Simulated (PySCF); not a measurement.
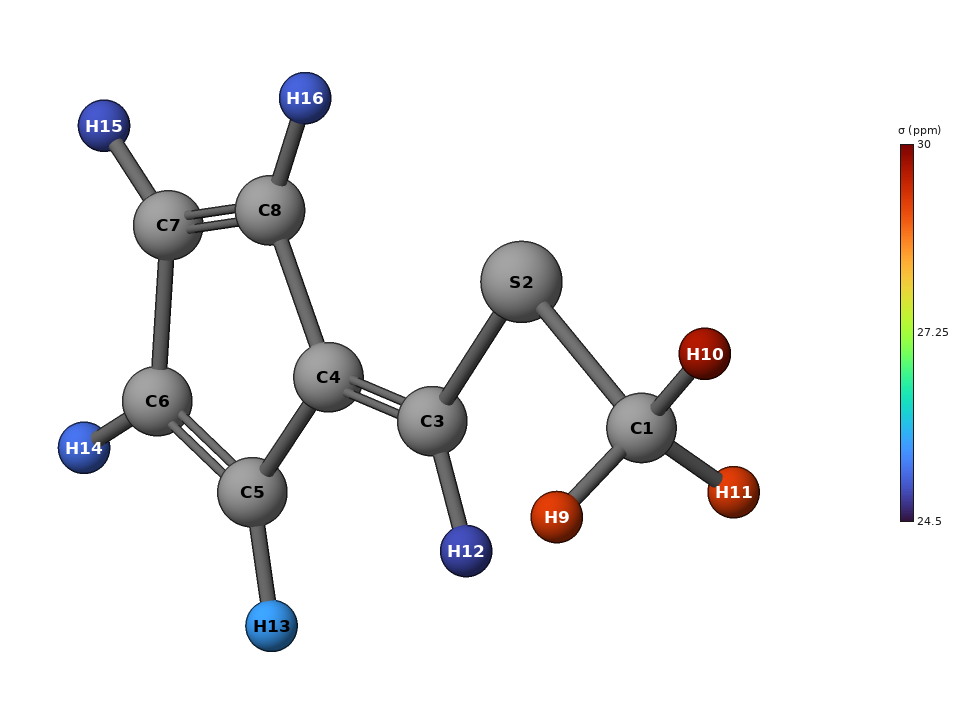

Atoms are coloured by their isotropic NMR shieldings (H only, the others grey). The geometry was computed by an optimisation with GFN2-xTB. No frequency run is at hand to confirm it as a minimum. Level of theory: GIAO PBE0/pcSseg-1 NMR shielding, non-relativistic, gas phase (PySCF 2.14.0).

List the isotropic NMR shieldings of the H atoms.

```
atom  σ (ppm)
  H9    29.16
 H10    29.62
 H11    29.17
 H12    24.96
 H13    25.66
 H14    25.24
 H15    25.03
 H16    25.12
```

The PBE0/pcSseg-1 NMR shielding run behind this (16 atoms in its input) took 30 s (wall time) on one thread of Arm Neoverse V1, with a peak memory of 0.82 GiB. The host was shared with other jobs.
